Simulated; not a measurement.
# Li2Y2TlP2Pd (stack of thin films): how the settings move a single-point run

Aim: see which settings change the result for Li2Y2TlP2Pd (stack of thin films), by how much, and at what cost.

Program: an electronic-structure code. Level of theory: reference: DFT r2SCAN, plane waves, PAW, scalar-relativistic, collinear spin. These are calculated values, not measurements.

## (1) The structure to begin with

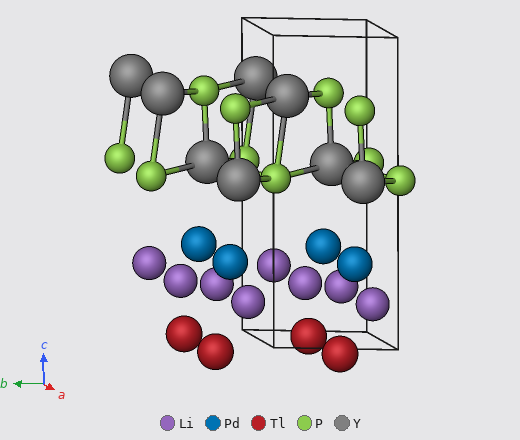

The starting structure, seen slightly off an axis (lithium purple, palladium blue, thallium red, phosphorus green, yttrium grey). 2×2×1 cells are drawn.

As a file:

```xyz
8
Lattice="4.2551 -0.1843 -0.0104 -0.9600 -3.9327 0.0526 -0.0250 -0.1289 10.2284" Properties=species:S:1:pos:R:3 pbc="T T T"
Li    0.0370   -0.8902    1.5228
Pd    2.8690   -2.3495    3.2528
Li    0.9431   -3.4521    2.4040
Tl    2.4051   -2.6745    0.2567
P     0.3605   -0.1044    5.5948
P     2.2727   -2.0615    8.1904
Y     2.2056   -1.9032    5.8451
Y    -0.3399   -3.7599    8.3760
```

## (2) Reference

input.yaml reads:

```yaml
crystal:
  lattice:
    - [4.255126, -0.184333, -0.010421]
    - [-0.959993, -3.932712, 0.052606]
    - [-0.025029, -0.128875, 10.228381]
  atoms:
    - { symbol: Li, position: [0.058927, 0.218759, 0.147811] }
    - { symbol: Pd, position: [0.800087, 0.549558, 0.316006] }
    - { symbol: Li, position: [0.41495, 0.850772, 0.231084] }
    - { symbol: Tl, position: [0.711094, 0.646, 0.022498] }
    - { symbol: P, position: [0.088932, 0.004448, 0.547054] }
    - { symbol: P, position: [0.644342, 0.467806, 0.799007] }
    - { symbol: "Y", position: [0.620096, 0.436206, 0.569845] }
    - { symbol: "Y", position: [0.133178, 0.923138, 0.814281] }
kpoints:
  mp_grid: { grid: [4, 5, 2], shift: [0.0, 0.5, 0.0] }
magnetization:
  spin_polarized: true
scf:
  occupations: { method: fermi_dirac }
hamiltonian:
  pseudopotentials: { kind: paw }
  xc: r2scan
basis:
  ecutwfc: 500
output:
  forces: true
  stress: true
  eigenvalues: true
```

Command:

```sh
$ dft run input.yaml --threads 1 --pin off --max-ram 2560MiB --backend cpu --events-out ev --progress --plain --runs-dir out
```

Standard output (excerpt; [...] marks lines left out):

```text
Warning: RAYON_NUM_THREADS=1 ignored (pool sized by the plan → 1); use --threads N
band count auto-derived: 45 (N_el = 69.0; filled up to band 35; 43 by the electrons, moments and atoms)
[...]
Pseudopotentials: kind: paw
Pseudopotential: Li, paw, valence charge 3, recommended cutoff 500 eV (meta_gga), Li.paw
Pseudopotential: Pd, paw, valence charge 18, recommended cutoff 500 eV (meta_gga), Pd.paw
Pseudopotential: Tl, paw, valence charge 13, recommended cutoff 500 eV (meta_gga), Tl.paw
Pseudopotential: P, paw, valence charge 5, recommended cutoff 500 eV (meta_gga), P.paw
Pseudopotential: Y, paw, valence charge 11, recommended cutoff 500 eV (meta_gga), Y.paw
Functional definition: r2SCAN
[...]
Crystal: 8 atoms, lattice volume = 172.945 Å³
Basis set: ecut = 500 eV, 4397 PW (Γ), exchange–correlation on 128×120×300 points (64 copies of the dense FFT grid, shifted against one another)
Bands: 45, of which v1, the nominal top of the filled ones, is band 35 counted from 1 (34 counted from 0)
Symmetry: 1 space group operations
Space group: P1 (ITA 1), of the structure as read, at distance tolerance 5.6e-5 Å
k-points: 22 of 40 (time reversal used)
[...]
SCF iter   1: F=—  HF=-28128.276231 eV  |F-HF|=—  |Δ(HF+E_count)|=         —  Δρ=1.71e-1 (↑1.71e-1 ↓1.71e-1)  dr2=8.75e2  dr2_τ=3.54e0  dr2_m=0.00e0  M=0.000 μB ∫|m|=0.000 μB  β_m=0.30  ethr=3.10e-3  ⟨swp⟩=9.1  Hψ=4747  notcnv=0
[...]
spin=Collinear: Kerker preconditioning applied to the charge; magnetization (m = ρ↑ − ρ↓) channel mixes plain (no charge-response kernel on spin).
[...]
SCF iter  16: F=-28096.001871 eV  HF=-28096.001871 eV  |F-HF|=4.03e-9  |Δ(HF+E_count)|=   1.05e-7  Δρ=2.56e-6 (↑2.56e-6 ↓2.56e-6)  dr2=8.74e-8  dr2_τ=1.02e-9  dr2_m=0.00e0  M=0.000 μB ∫|m|=0.000 μB  ethr=1.45e-10  ⟨swp⟩=10.7  Hψ=5034  notcnv=0
[...]
SCF converged after 16 iterations
Magnetization: 0.0000 μB (34.5000 up, 34.5000 down)
Absolute magnetization: 0.0000 μB (∫|ρ↑−ρ↓|)
Spin contamination: 0.0000 ħ² per cell (⟨S²⟩ above its minimum at these occupations)
Per-site moments (μB) at R_I (Å): [(0.0, 1.0144667427157004), (0.0, 0.9800759742329306), (0.0, 0.9800759742329306), (0.0, 0.9957633680775337), (0.0, 1.0679590074783403), (0.0, 0.97005888623581), (0.0, 0.97005888623581), (0.0, 1.0331846539914955)]
Free energy (F): -28096.001871 eV
[...]
E sigma→0 (E₀):  -28095.970113 eV
Entropy (-TS):   -0.063516 eV (-7.940 meV/atom)
Fermi energy:    8.782687 eV
[...]
--- Forces (eV/Å), atoms counted from 1 ---
  atom   1  Li    -0.07802691    -0.04569340     0.06337814
  atom   2  Pd     0.62616309    -0.25551205    -0.70735272
  atom   3  Li    -0.13453341    -0.23077211     0.49169064
  atom   4  Tl    -0.72155270     0.12063828     3.32907958
  atom   5  P     -0.65434343     1.01168670    -0.79489036
  atom   6  P     -1.23543764     1.85017826     1.91112692
  atom   7  Y      0.53161316    -0.47540330    -3.65037270
  atom   8  Y      1.66602596    -1.97508923    -0.64259607
[...]
--- Stress (GPa, compression-positive) ---
        1.449351      -6.236288      -2.434299
       -6.236288       4.060495       1.042793
       -2.434300       1.042793      11.696775
  P = ⅓ Tr σ = 5.7355 GPa (57.355 kbar)
--- Band table (eV; the first three rows and the last of 44) ---
[...]
```

It took 70 s on 1 thread of Arm Neoverse V2, shared host; peak memory 0.83 GiB.

## (3) Variant: chi_scale 0.0

input.yaml: that of step 2 with these lines changed.

```diff
@@ -20,2 +20,3 @@
   occupations: { method: fermi_dirac }
+  initial_density: { chi_scale: 0.0 }
 hamiltonian:
```

Command:

```sh
$ dft run input.yaml --threads 1 --pin off --max-ram 2560MiB --backend cpu --events-out ev --progress --plain --runs-dir out
```

Standard output (excerpt; [...] marks lines left out):

```text
Warning: RAYON_NUM_THREADS=1 ignored (pool sized by the plan → 1); use --threads N
band count auto-derived: 45 (N_el = 69.0; filled up to band 35; 43 by the electrons, moments and atoms)
[...]
Pseudopotentials: kind: paw
Pseudopotential: Li, paw, valence charge 3, recommended cutoff 500 eV (meta_gga), Li.paw
Pseudopotential: Pd, paw, valence charge 18, recommended cutoff 500 eV (meta_gga), Pd.paw
Pseudopotential: Tl, paw, valence charge 13, recommended cutoff 500 eV (meta_gga), Tl.paw
Pseudopotential: P, paw, valence charge 5, recommended cutoff 500 eV (meta_gga), P.paw
Pseudopotential: Y, paw, valence charge 11, recommended cutoff 500 eV (meta_gga), Y.paw
Functional definition: r2SCAN
[...]
Crystal: 8 atoms, lattice volume = 172.945 Å³
Basis set: ecut = 500 eV, 4397 PW (Γ), exchange–correlation on 128×120×300 points (64 copies of the dense FFT grid, shifted against one another)
[...]
Free energy (F): -28096.001871 eV
[...]
E sigma→0 (E₀):  -28095.970112 eV
Entropy (-TS):   -0.063517 eV (-7.940 meV/atom)
Fermi energy:    8.782705 eV
[...]
--- Forces (eV/Å), atoms counted from 1 ---
  atom   1  Li    -0.07803193    -0.04569975     0.06340052
  atom   2  Pd     0.62620879    -0.25558597    -0.70731358
  atom   3  Li    -0.13453149    -0.23077147     0.49168849
  atom   4  Tl    -0.72154675     0.12068333     3.32908591
  atom   5  P     -0.65434563     1.01165946    -0.79487157
  atom   6  P     -1.23546282     1.85019896     1.91107415
  atom   7  Y      0.53162928    -0.47540895    -3.65038655
  atom   8  Y      1.66606660    -1.97509596    -0.64265068
[...]
--- Stress (GPa, compression-positive) ---
        1.449113      -6.236424      -2.434307
       -6.236424       4.060369       1.042727
       -2.434307       1.042727      11.696645
  P = ⅓ Tr σ = 5.7354 GPa (57.354 kbar)
--- Band table (eV; the first three rows and the last of 44) ---
[...]
```

It took 60 s on 1 thread of Arm Neoverse V2, shared host; peak memory 0.83 GiB.

With the changed start the energy agrees within 0.5 meV/atom. Cost: 14 SCF cycles against 16.

## (4) Changing settings: symmetry.detect false, mp_grid.shift [0.5, 0.5, 0.5], dispersion d3bj

input.yaml: that of step 2 with these lines changed.

```diff
@@ -14,4 +14,5 @@
     - { symbol: "Y", position: [0.133178, 0.923138, 0.814281] }
+  symmetry: { detect: false }
 kpoints:
-  mp_grid: { grid: [4, 5, 2], shift: [0.0, 0.5, 0.0] }
+  mp_grid: { grid: [4, 5, 2], shift: [0.5, 0.5, 0.5] }
 magnetization:
@@ -23,2 +24,3 @@
   xc: r2scan
+  dispersion: d3bj
 basis:
```

Command:

```sh
$ dft run input.yaml --threads 1 --pin off --max-ram 2560MiB --backend cpu --events-out ev --progress --plain --runs-dir out
```

Standard output:

```text
Warning: the engine holds no damping parameters fitted to this dispersion correction and functional, so the run takes those fitted to r2scan beside the three-body term, which d3bj leaves out (hamiltonian.dispersion, under Limitations)
Warning: RAYON_NUM_THREADS=1 ignored (pool sized by the plan → 1); use --threads N
band count auto-derived: 45 (N_el = 69.0; filled up to band 35; 43 by the electrons, moments and atoms)
Engine: dft, aarch64-unknown-linux-gnu
Pseudopotentials: kind: paw
Pseudopotential: Li, paw, valence charge 3, recommended cutoff 500 eV (meta_gga), Li.paw
Pseudopotential: Pd, paw, valence charge 18, recommended cutoff 500 eV (meta_gga), Pd.paw
Pseudopotential: Tl, paw, valence charge 13, recommended cutoff 500 eV (meta_gga), Tl.paw
Pseudopotential: P, paw, valence charge 5, recommended cutoff 500 eV (meta_gga), P.paw
Pseudopotential: Y, paw, valence charge 11, recommended cutoff 500 eV (meta_gga), Y.paw
Functional definition: r2SCAN
  parameter k0 = 0.174
  parameter k1 = 0.065
  parameter a1 = 4.9479
  exchange = r2scan_x(k0 = k0, k1 = k1, a1 = a1)
  correlation = r2scan_c
Crystal: 8 atoms, lattice volume = 172.945 Å³
Basis set: ecut = 500 eV, 4397 PW (Γ), exchange–correlation on 128×120×300 points (64 copies of the dense FFT grid, shifted against one another)
Bands: 45, of which v1, the nominal top of the filled ones, is band 35 counted from 1 (34 counted from 0)
Symmetry: 1 space group operations
k-points: 20 of 40 (time reversal used)
Non-local potential: Li, projectors of the file, l = 0: 3, l = 1: 2, l = 2: 1
Non-local potential: Pd, projectors of the file, l = 0: 2, l = 1: 2, l = 2: 2, l = 3: 1
Non-local potential: Tl, projectors of the file, l = 0: 2, l = 1: 2, l = 2: 2, l = 3: 1
Non-local potential: P, projectors of the file, l = 0: 2, l = 1: 2, l = 2: 2
Non-local potential: Y, projectors of the file, l = 0: 3, l = 1: 2, l = 2: 2, l = 3: 1
PAW form: soft (Blöchl's): semilocal exchange-correlation on the pseudo side does not see the compensation charge
PAW frozen core: Pd, regenerated for the run's functional (the file was generated under x = pbe(κ = 0.804, μ = 0.2195149727645171), c = pbe(β = 0.06672455060314922))
PAW frozen core: Tl, regenerated for the run's functional (the file was generated under x = pbe(κ = 0.804, μ = 0.2195149727645171), c = pbe(β = 0.06672455060314922))
PAW frozen core: P, regenerated for the run's functional (the file was generated under x = pbe(κ = 0.804, μ = 0.2195149727645171), c = pbe(β = 0.06672455060314922))
PAW frozen core: Y, regenerated for the run's functional (the file was generated under x = pbe(κ = 0.804, μ = 0.2195149727645171), c = pbe(β = 0.06672455060314922))
PAW one-centre angular grid: Li, 302 points (default); XC on 327 of its mesh's 2665 points in the sphere
PAW one-centre angular grid: Pd, 590 points (default); XC on 160 Gauss nodes
PAW one-centre angular grid: Tl, 590 points (default); XC on 160 Gauss nodes
PAW one-centre angular grid: P, 302 points (default); XC on 160 Gauss nodes
PAW one-centre angular grid: Y, 590 points (default); XC on 160 Gauss nodes
Initial density: superposition of atomic densities (chi_scale 0.1, normalization cell, long waves kept (reshape's long-wave potential 0.52 eV rms))
Initial wavefunctions: pseudopotential atomic-orbital guess
Functional: x = r2scan, c = r2scan; τ floored in thin density (d = 2e-4 eV/Å³)
SCF iter   1: F=—  HF=-28129.644892 eV  |F-HF|=—  |Δ(HF+E_count)|=         —  Δρ=1.71e-1 (↑1.71e-1 ↓1.71e-1)  dr2=8.77e2  dr2_τ=3.54e0  dr2_m=0.00e0  M=0.000 μB ∫|m|=0.000 μB  β_m=0.30  ethr=3.10e-3  ⟨swp⟩=8.9  Hψ=4292  notcnv=0
preconditioner: auto → Kerker (q_TF=auto, 2.341 Å⁻¹)  [metal: Δε(μ)=0.106 eV  Ē_g=9.071 eV  σ=0.100 eV  W_gap=0.26  n_scr=36 (ndim 8)  ℏωp=18.1 eV  f_vac=0.000  D(μ)=4.98/eV (n_scr^D=32)]
spin=Collinear: Kerker preconditioning applied to the charge; magnetization (m = ρ↑ − ρ↓) channel mixes plain (no charge-response kernel on spin).
SCF iter   2: F=—  HF=-28099.741728 eV  |F-HF|=—  |Δ(HF+E_count)|=    2.99e1  Δρ=5.22e-2 (↑5.22e-2 ↓5.22e-2)  dr2=2.02e1  dr2_τ=3.83e0  dr2_m=0.00e0  M=0.000 μB ∫|m|=0.000 μB  β_m=0.28  ethr=3.10e-3  ⟨swp⟩=5.8  Hψ=2799  notcnv=0
preconditioner: auto → Resta (q_TF=auto, 2.341 Å⁻¹)  ε∞=4.7  [insulator: Δε(μ)=0.233 eV  Ē_g=9.390 eV  σ=0.100 eV  W_gap=0.52  n_scr=36 (ndim 8)  ℏωp=18.1 eV  f_vac=0.000  D(μ)=1.32/eV (n_scr^D=2)  ε∞_Penn≈4.7]
spin=Collinear: Resta preconditioning applied to the charge; magnetization (m = ρ↑ − ρ↓) channel mixes plain (no charge-response kernel on spin).
SCF iter   3: F=—  HF=-28098.203889 eV  |F-HF|=—  |Δ(HF+E_count)|=    1.54e0  Δρ=2.93e-2 (↑2.93e-2 ↓2.93e-2)  dr2=7.62e0  dr2_τ=7.99e-2  dr2_m=0.00e0  M=0.000 μB ∫|m|=0.000 μB  β_m=0.42  ethr=3.10e-3  ⟨swp⟩=3.4  Hψ=2065  notcnv=0  defer=34
SCF iter   4: F=—  HF=-28097.369208 eV  |F-HF|=—  |Δ(HF+E_count)|=   8.35e-1  Δρ=7.51e-3 (↑7.51e-3 ↓7.51e-3)  dr2=1.34e0  dr2_τ=5.00e-3  dr2_m=0.00e0  M=0.000 μB ∫|m|=0.000 μB  β_m=0.71  ethr=3.10e-3  ⟨swp⟩=2.9  Hψ=1966  notcnv=0  defer=31
SCF iter   5: F=—  HF=-28093.524903 eV  |F-HF|=—  |Δ(HF+E_count)|=    3.84e0  Δρ=1.84e-2 (↑1.58e-2 ↓1.84e-2)  dr2=2.05e0  dr2_τ=3.26e-2  dr2_m=3.96e-1  M=4.326 μB ∫|m|=4.326 μB  ethr=1.95e-3  ⟨swp⟩=3.5  Hψ=1379  notcnv=0  defer=30
Mixer restart at iter 5: flushing history
SCF iter   6: F=—  HF=-28096.677455 eV  |F-HF|=—  |Δ(HF+E_count)|=         —  Δρ=1.54e-2 (↑1.30e-2 ↓1.54e-2)  dr2=2.49e-1  dr2_τ=2.66e-2  dr2_m=3.02e-1  M=0.692 μB ∫|m|=0.817 μB  β_m=0.71  ethr=1.95e-3  ⟨swp⟩=4.4  Hψ=3306  notcnv=0  defer=50
SCF iter   7: F=—  HF=-28097.157267 eV  |F-HF|=—  |Δ(HF+E_count)|=   4.80e-1  Δρ=7.46e-3 (↑7.46e-3 ↓5.49e-3)  dr2=1.60e-1  dr2_τ=3.72e-3  dr2_m=4.33e-2  M=0.334 μB ∫|m|=0.449 μB  β_m=0.76  ethr=3.61e-4  ⟨swp⟩=3.6  Hψ=3520  notcnv=0  defer=52
SCF iter   8: F=—  HF=-28097.287114 eV  |F-HF|=—  |Δ(HF+E_count)|=   1.30e-1  Δρ=5.10e-3 (↑4.25e-3 ↓5.10e-3)  dr2=2.32e-1  dr2_τ=3.80e-3  dr2_m=6.81e-3  M=0.168 μB ∫|m|=0.255 μB  β_m=0.64  ethr=2.32e-4  ⟨swp⟩=2.5  Hψ=3697  notcnv=0  defer=55
SCF iter   9: F=—  HF=-28097.279652 eV  |F-HF|=—  |Δ(HF+E_count)|=   7.46e-3  Δρ=1.05e-3 (↑9.07e-4 ↓1.05e-3)  dr2=7.29e-3  dr2_τ=9.72e-5  dr2_m=1.17e-3  M=0.095 μB ∫|m|=0.162 μB  β_m=0.63  ethr=2.32e-4  ⟨swp⟩=2.2  Hψ=2691  notcnv=0  defer=51
Mixer restart at iter 9: flushing history
SCF iter  10: F=—  HF=-28097.288244 eV  |F-HF|=—  |Δ(HF+E_count)|=         —  Δρ=1.86e-4 (↑1.86e-4 ↓1.86e-4)  dr2=4.41e-4  dr2_τ=2.42e-6  dr2_m=0.00e0  M=0.000 μB ∫|m|=0.000 μB  β_m=0.63  ethr=1.06e-5  ⟨swp⟩=8.5  Hψ=2850  notcnv=0  defer=22
SCF iter  11: F=—  HF=-28097.288345 eV  |F-HF|=—  |Δ(HF+E_count)|=   1.01e-4  Δρ=1.28e-4 (↑1.28e-4 ↓1.28e-4)  dr2=2.13e-4  dr2_τ=1.66e-6  dr2_m=0.00e0  M=0.000 μB ∫|m|=0.000 μB  β_m=0.82  ethr=6.40e-7  ⟨swp⟩=1.9  Hψ=1281  notcnv=0  defer=22
SCF iter  12: F=—  HF=-28097.288417 eV  |F-HF|=—  |Δ(HF+E_count)|=   7.21e-5  Δρ=1.04e-4 (↑1.04e-4 ↓1.04e-4)  dr2=2.02e-4  dr2_τ=1.78e-6  dr2_m=0.00e0  M=0.000 μB ∫|m|=0.000 μB  β_m=0.80  ethr=3.09e-7  ⟨swp⟩=2.0  Hψ=1114  notcnv=0  defer=22
SCF iter  13: F=—  HF=-28097.288429 eV  |F-HF|=—  |Δ(HF+E_count)|=   1.16e-5  Δρ=3.67e-5 (↑3.67e-5 ↓3.67e-5)  dr2=1.57e-5  dr2_τ=2.62e-7  dr2_m=0.00e0  M=0.000 μB ∫|m|=0.000 μB  β_m=0.67  ethr=2.93e-7  ⟨swp⟩=2.0  Hψ=1069  notcnv=0  defer=22
SCF iter  14: F=—  HF=-28097.288354 eV  |F-HF|=—  |Δ(HF+E_count)|=   7.46e-5  Δρ=9.39e-6 (↑9.39e-6 ↓9.39e-6)  dr2=8.20e-7  dr2_τ=7.46e-9  dr2_m=0.00e0  M=0.000 μB ∫|m|=0.000 μB  β_m=0.83  ethr=2.27e-8  ⟨swp⟩=2.0  Hψ=1156  notcnv=0  defer=22
SCF iter  15: F=—  HF=-28097.288355 eV  |F-HF|=—  |Δ(HF+E_count)|=   7.04e-7  Δρ=4.25e-6 (↑4.25e-6 ↓4.25e-6)  dr2=1.79e-7  dr2_τ=2.70e-9  dr2_m=0.00e0  M=0.000 μB ∫|m|=0.000 μB  β_m=0.84  ethr=1.19e-9  ⟨swp⟩=3.5  Hψ=1802  notcnv=0  defer=22
SCF iter  16: F=-28097.288355 eV  HF=-28097.288355 eV  |F-HF|=2.18e-10  |Δ(HF+E_count)|=   4.94e-8  Δρ=9.12e-7 (↑9.12e-7 ↓9.12e-7)  dr2=1.26e-8  dr2_τ=1.41e-10  dr2_m=0.00e0  M=0.000 μB ∫|m|=0.000 μB  ethr=1.45e-10  ⟨swp⟩=11.5  Hψ=3871  notcnv=0
SCF 1 converged in 16 iterations: F = -28097.288355 eV  dr2 = 1.26e-8
SCF converged after 16 iterations
Magnetization: 0.0000 μB (34.5000 up, 34.5000 down)
Absolute magnetization: 0.0000 μB (∫|ρ↑−ρ↓|)
Spin contamination: 0.0000 ħ² per cell (⟨S²⟩ above its minimum at these occupations)
Per-site moments (μB) at R_I (Å): [(0.0, 1.0144667427157004), (0.0, 0.9800759742329306), (0.0, 0.9800759742329306), (0.0, 0.9957633680775337), (0.0, 1.0679590074783403), (0.0, 0.97005888623581), (0.0, 0.97005888623581), (0.0, 1.0331846539914955)]
Free energy (F): -28097.288355 eV
Harris-Foulkes:  -28097.288355 eV  (|F-HF|=2.18e-10)
Internal energy: -28097.228554 eV  (E = F + TS)
E sigma→0 (E₀):  -28097.258455 eV
Entropy (-TS):   -0.059801 eV (-7.475 meV/atom)
Fermi energy:    8.851232 eV
--- Per-component energies (eV) ---
  E_band       = -759.891730
  E_kinetic    = 1660.251278
  E_local      = -5845.443376  (includes V_loc(G=0)·N_el)
  E_nonlocal   = 636.897114
  E_hartree    = 2253.964994
  E_xc         = -856.318617
  E_vxc        = -999.935469  (∫ρ·V_xc dr)
  E_paw        = -20847.380481  (= ΣΔE_a)
  E_vpaw       = -781.734721  (= ΣTr[D̂ρ^β])
  E_aug_tail   = -0.000068  (compensation charges beyond the density's cutoff)
  E_vtau       = 62.143815  (kinetic-family band-sum trace: ∫τ·v_τ [+ j·A + Jᵃ·Aᵃ] dr)
  E_ewald      = -5097.987407
  E_disp       = -1.310076  (pairwise vdW)
  E_core_change = 0.098083  (= ΣΔE_core)
  E_smearing   = -0.059801  (= −TS)
  E_closure    = -0.000000  (closes the sum)
  Σ components = -28097.288355   (vs F -28097.288355, Δ=0.00e0)
--- Forces (eV/Å), atoms counted from 1 ---
  atom   1  Li    -0.10432114     0.00562391     0.10847175
  atom   2  Pd     0.63857101    -0.26962680    -0.67683217
  atom   3  Li    -0.10885686    -0.24171158     0.52223271
  atom   4  Tl    -0.65385845    -0.05500887     3.33335177
  atom   5  P     -0.58367334     1.04660862    -0.73382077
  atom   6  P     -1.24478665     1.90884896     1.96880383
  atom   7  Y      0.44762215    -0.40466642    -3.70677929
  atom   8  Y      1.60927571    -1.99006038    -0.81548754
  max |Σ_I F_I| component: 5.97e-5 eV/Å
--- Stress (GPa, compression-positive) ---
       -0.705200      -5.946662      -2.434399
       -5.946662       3.226121       0.987913
       -2.434399       0.987913      11.891689
  P = ⅓ Tr σ = 4.8042 GPa (48.042 kbar)
--- Band table (eV; the first three rows and the last of 40) ---
  k-point 0 ↑: bands = ["-77.2348", "-42.3095", "-42.1566", "-42.0896", "-39.5969", "-39.2948", "-35.4936", "-34.6507", "-15.0209", "-14.9153", "-14.8765", "-14.3893", "-14.0415", "-14.0174", "-4.4290", "-3.6921", "-3.6273", "-3.5682", "-3.5189", "-2.2659", "-1.0987", "1.2901", "4.9205", "5.5603", "5.8491", "6.1281", "6.1921", "6.2838", "6.4552", "6.6930", "6.8826", "7.2298", "7.9302", "8.1770", "9.3364", "9.5499", "9.9369", "10.4640", "10.9035", "11.2880", "11.5463", "11.9915", "12.3538", "13.1852", "13.3706"]
  k-point 1 ↑: bands = ["-77.2348", "-42.3095", "-42.1566", "-42.0896", "-39.5969", "-39.2948", "-35.4936", "-34.6507", "-15.0208", "-14.9153", "-14.8765", "-14.3894", "-14.0415", "-14.0174", "-4.4289", "-3.6921", "-3.6272", "-3.5682", "-3.5189", "-2.2651", "-1.0976", "1.2765", "5.0338", "5.4790", "5.8685", "6.0731", "6.2248", "6.3418", "6.4237", "6.6799", "6.8205", "7.2081", "7.9195", "8.3812", "9.1313", "9.4849", "9.9269", "10.4018", "10.8935", "11.2658", "11.8349", "12.0960", "12.5818", "13.0013", "13.0850"]
  k-point 2 ↑: bands = ["-77.2347", "-42.3094", "-42.1566", "-42.0906", "-39.5964", "-39.2950", "-35.4905", "-34.6479", "-15.0615", "-14.9530", "-14.8697", "-14.3755", "-14.0912", "-14.0297", "-4.3515", "-3.6836", "-3.6504", "-3.5521", "-3.5128", "-1.7893", "-0.6728", "1.6114", "4.4065", "5.0265", "5.3382", "5.6691", "6.0382", "6.1201", "6.4389", "6.4972", "6.6780", "6.9734", "7.2359", "7.9129", "9.0956", "9.4845", "10.6680", "10.9277", "11.2328", "11.5560", "11.9554", "12.4751", "12.7363", "13.1265", "13.2527"]
  k-point 19 ↓: bands = ["-77.2348", "-42.3094", "-42.1576", "-42.0894", "-39.5965", "-39.2947", "-35.4915", "-34.6488", "-15.0753", "-14.9179", "-14.8712", "-14.3837", "-14.0950", "-14.0133", "-4.3707", "-3.7080", "-3.6300", "-3.5432", "-3.5122", "-1.9221", "-0.8125", "1.6051", "4.3916", "5.0830", "5.6633", "5.9203", "6.0993", "6.1928", "6.3769", "6.6610", "6.7414", "6.9958", "7.3560", "7.5847", "8.8221", "9.9111", "10.3642", "10.9404", "11.3046", "11.8450", "12.1547", "12.6056", "12.7762", "13.4273", "13.7726"]
```

Run time: 70 s. Hardware: 1 thread of Arm Neoverse V2, shared host; peak memory 0.83 GiB.

The energy moves by -160.8 meV/atom, nearly all of it the dispersion term itself (-163.8 meV/atom); that offset belongs to the model and is no gain or loss of stability; the pressure goes from 5.7 to 4.8 GPa and the largest force goes from 3.72 to 3.76 eV/Å. The damping parameters are borrowed, as the log notes.

[end of part 1 of 2]
